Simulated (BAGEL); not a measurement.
**B3LYP/6-31G(d) (density fitting with qzvpp-jkfit, spherical functions) run of AlSiNH6O (SMILES [NH2][AlH][SiH2]O)**

What is the energy change on altering one bond length of AlSiNH6O at B3LYP/6-31G* (density fitting with qzvpp-jkfit, spherical functions)? 

Program for the calculation: BAGEL 1.2.2.

## 1. The system as given

The species is AlSiNH6O (10 atoms), meant as a singlet with charge 0. SMILES: `[NH2][AlH][SiH2]O`. The shape is that of a PBE0-D4/def2-TZVP optimisation. This is one conformer, not always the lowest.

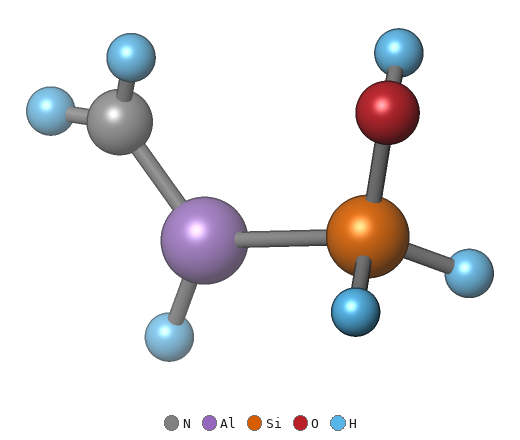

The structure, seen from a chosen angle (nitrogen grey, aluminium purple, silicon orange, oxygen red, hydrogen blue).

## 2. The energy at B3LYP/6-31G(d) (density fitting with qzvpp-jkfit, spherical functions)

input.json

```json
{ "bagel" : [

{
  "title" : "molecule",
  "basis" : "6-31gs.json",
  "df_basis" : "qzvpp-jkfit",
  "angstrom" : "true",
  "geometry" : [
    { "atom" : "N", "xyz" : [      -0.443500,       1.949800,      -0.485900 ] },
    { "atom" : "Al", "xyz" : [       0.161400,       0.932500,       0.831000 ] },
    { "atom" : "Si", "xyz" : [       0.498100,      -1.448400,       0.284800 ] },
    { "atom" : "O", "xyz" : [      -0.117800,      -1.843200,      -1.212400 ] },
    { "atom" : "H", "xyz" : [      -0.638800,       2.936000,      -0.417000 ] },
    { "atom" : "H", "xyz" : [      -0.588300,       1.632600,      -1.431200 ] },
    { "atom" : "H", "xyz" : [       0.407600,       1.632900,       2.235800 ] },
    { "atom" : "H", "xyz" : [      -0.081900,      -2.341300,       1.338200 ] },
    { "atom" : "H", "xyz" : [       1.942800,      -1.801100,       0.197600 ] },
    { "atom" : "H", "xyz" : [      -1.056500,      -1.701000,      -1.337900 ] }
  ]
},

{
  "title" : "ks",
  "xc_func" : "b3lyp"
},

{
  "title" : "print",
  "file" : "orbitals.molden",
  "orbitals" : "true"
}

]}
```

The basis set 6-31G* is read from a file made from the Basis Set Exchange's data (not shown).

Launch:

```sh
BAGEL_NUM_THREADS=1 BAGEL input.json > input.out
```

The log of the run:

```text
* using 1 threads per process

  ===============================================================
  ===============================================================

  *** Geometry ***

  { "atom" : "N", "xyz" : [     -0.838094,      3.684588,     -0.918218 ] },
  { "atom" : "Al", "xyz" : [      0.305002,      1.762170,      1.570362 ] },
  { "atom" : "Si", "xyz" : [      0.941273,     -2.737079,      0.538194 ] },
  { "atom" : "O", "xyz" : [     -0.222610,     -3.483143,     -2.291104 ] },
  { "atom" : "H", "xyz" : [     -1.207157,      5.548236,     -0.788016 ] },
  { "atom" : "H", "xyz" : [     -1.111726,      3.085167,     -2.704576 ] },
  { "atom" : "H", "xyz" : [      0.770252,      3.085734,      4.225050 ] },
  { "atom" : "H", "xyz" : [     -0.154769,     -4.424416,      2.528832 ] },
  { "atom" : "H", "xyz" : [      3.671360,     -3.403586,      0.373410 ] },
  { "atom" : "H", "xyz" : [     -1.996496,     -3.214424,     -2.528265 ] },

  Number of auxiliary basis functions:      518

  Since a DF basis is specified, we compute 2- and 3-index integrals:
    o Being stored without compression. Storage requirement is 0.024 GB

  Number of basis functions:       76
  Number of electrons      :       48

    * METHOD: MOLECULE                             0.44

  *** Kohn-Sham DFT ***

    * Removing 17820 points whose weight is below 1.00e-10
    * Grid points: 131240

  === Nuclear Repulsion ===
   198.6417286209

       - DIIS with orbital gradients will be used.

  === KS iteration (b3lyp / 6-31gs.json) ===
      0       -641.33744129          0.12351616           0.69
      1       -632.98584715          0.09542016           0.63
      2       -553.13595840          0.17506354           0.62
      3       -656.84238789          0.10442443           0.60
      4       -654.66685639          0.11722490           0.57
      5       -662.49709379          0.05357763           0.57
      6       -664.72412964          0.03862612           0.58
      7       -655.63397870          0.10967974           0.56
      8       -665.50692608          0.00949512           0.57
      9       -665.54064998          0.00632807           0.56
     10       -665.55768082          0.00113121           0.56
     11       -665.55815627          0.00042979           0.58
     12       -665.55823306          0.00007799           0.56
     13       -665.55823520          0.00003434           0.59
     14       -665.55823569          0.00000569           0.59
     15       -665.55823570          0.00000113           0.56
     16       -665.55823570          0.00000040           0.59
     17       -665.55823570          0.00000007           0.63
     18       -665.55823570          0.00000004           0.66
     19       -665.55823570          0.00000002           0.62
     20       -665.55823570          0.00000001           0.59
    * SCF iteration converged.

    * Permanent dipole moment:
           (    0.655876,    -0.605486,     0.262780) a.u.

    * METHOD: KS                                  13.71

    * METHOD: PRINT                                0.02

  ===============================================================
```

It took 14 s on 1 thread of Intel Xeon Platinum 8375C at 2.90GHz (Ice Lake), shared host; peak memory 0.49 GiB.

## 3. The distorted shape, same level

input.json

```json
{ "bagel" : [

{
  "title" : "molecule",
  "basis" : "6-31gs.json",
  "df_basis" : "qzvpp-jkfit",
  "angstrom" : true,
  "geometry" : [
    { "atom" : "N", "xyz" : [    0.025847,    1.878700,   -0.423150 ] },
    { "atom" : "Al", "xyz" : [    0.630747,    0.861400,    0.893750 ] },
    { "atom" : "Si", "xyz" : [    0.967447,   -1.519500,    0.347550 ] },
    { "atom" : "O", "xyz" : [    0.351547,   -1.914300,   -1.149650 ] },
    { "atom" : "H", "xyz" : [   -0.169453,    2.864900,   -0.354250 ] },
    { "atom" : "H", "xyz" : [   -0.118953,    1.561500,   -1.368450 ] },
    { "atom" : "H", "xyz" : [    0.876947,    1.561800,    2.298550 ] },
    { "atom" : "H", "xyz" : [    0.387447,   -2.412400,    1.400950 ] },
    { "atom" : "H", "xyz" : [    2.412147,   -1.872200,    0.260350 ] },
    { "atom" : "H", "xyz" : [   -1.056500,   -1.701000,   -1.337900 ] }
  ]
},
{
  "title" : "ks",
  "xc_func" : "b3lyp"
},
{
  "title" : "print",
  "file" : "orbitals.molden",
  "orbitals" : true
}

]}
```

The basis set 6-31G* is read from a file made from the Basis Set Exchange's data (not shown).

Launch:

```sh
BAGEL_NUM_THREADS=1 BAGEL input.json > input.out
```

The log of the run:

```text
* using 1 threads per process

  ===============================================================
  ===============================================================

  *** Geometry ***

  { "atom" : "N", "xyz" : [      0.048844,      3.550228,     -0.799638 ] },
  { "atom" : "Al", "xyz" : [      1.191939,      1.627810,      1.688943 ] },
  { "atom" : "Si", "xyz" : [      1.828210,     -2.871439,      0.656774 ] },
  { "atom" : "O", "xyz" : [      0.664328,     -3.617503,     -2.172524 ] },
  { "atom" : "H", "xyz" : [     -0.320220,      5.413876,     -0.669435 ] },
  { "atom" : "H", "xyz" : [     -0.224789,      2.950807,     -2.585996 ] },
  { "atom" : "H", "xyz" : [      1.657190,      2.951374,      4.343630 ] },
  { "atom" : "H", "xyz" : [      0.732169,     -4.558775,      2.647412 ] },
  { "atom" : "H", "xyz" : [      4.558297,     -3.537945,      0.491990 ] },
  { "atom" : "H", "xyz" : [     -1.996496,     -3.214424,     -2.528265 ] },

  Number of auxiliary basis functions:      518

  Since a DF basis is specified, we compute 2- and 3-index integrals:
    o Being stored without compression. Storage requirement is 0.024 GB

  Number of basis functions:       76
  Number of electrons      :       48

    * METHOD: MOLECULE                             0.40

  *** Kohn-Sham DFT ***

    * Removing 17346 points whose weight is below 1.00e-10
    * Grid points: 131714

  === Nuclear Repulsion ===
   196.5618048006

       - DIIS with orbital gradients will be used.

  === KS iteration (b3lyp / 6-31gs.json) ===
      0       -640.91743836          0.11971179           0.59
      1       -634.16891174          0.09503531           0.54
      2       -578.36749264          0.19397166           0.56
      3       -649.22765779          0.12686794           0.58
      4       -659.32315476          0.08714957           0.56
      5       -647.41877093          0.12896883           0.58
      6       -658.66857616          0.07189513           0.56
      7       -628.48088624          0.12845277           0.56
      8       -664.85680446          0.03615467           0.57
      9       -665.37506776          0.01442674           0.61
     10       -665.41582552          0.01215605           0.56
     11       -665.46630157          0.00501889           0.55
     12       -665.47579017          0.00151823           0.49
     13       -665.47673739          0.00047210           0.47
     14       -665.47682693          0.00007128           0.47
     15       -665.47682892          0.00003267           0.48
     16       -665.47682953          0.00001603           0.49
     17       -665.47682965          0.00000301           0.48
     18       -665.47682964          0.00000422           0.49
     19       -665.47682965          0.00000042           0.49
     20       -665.47682965          0.00000020           0.48
     21       -665.47682965          0.00000003           0.51
     22       -665.47682965          0.00000001           0.51
    * SCF iteration converged.

    * Permanent dipole moment:
           (    0.712006,    -0.597366,     0.282667) a.u.

    * METHOD: KS                                  13.22

    * METHOD: PRINT                                0.02

  ===============================================================
```

Run time: 14 s. Hardware: 1 thread of Intel Xeon Platinum 8375C at 2.90GHz (Ice Lake), shared host; peak memory 0.49 GiB.

## 4. Outcome

At B3LYP/6-31G* (density fitting with qzvpp-jkfit, spherical functions):

| quantity | value |
| --- | --- |
| first shape: total energy | -665.55824 Eh |
| first shape: dipole moment | 2.37 D |
| first shape: HOMO energy | -6.66 eV |
| first shape: LUMO energy | -1.09 eV |
| first shape: HOMO–LUMO gap | 5.57 eV |
| distorted shape: total energy | -665.47683 Eh |
| distorted shape: dipole moment | 2.47 D |
| distorted shape: HOMO energy | -6.55 eV |
| distorted shape: LUMO energy | -2.26 eV |
| distorted shape: HOMO–LUMO gap | 4.30 eV |
| energy change with the O4–H10 bond stretched from 0.958 to 1.436 Å | 2.215 eV |

In words: With the O4–H10 bond stretched from 0.958 to 1.436 Å the energy rises by 2.22 eV (51 kcal/mol). The first shape isn't relaxed at this level, so the change isn't measured from a minimum.
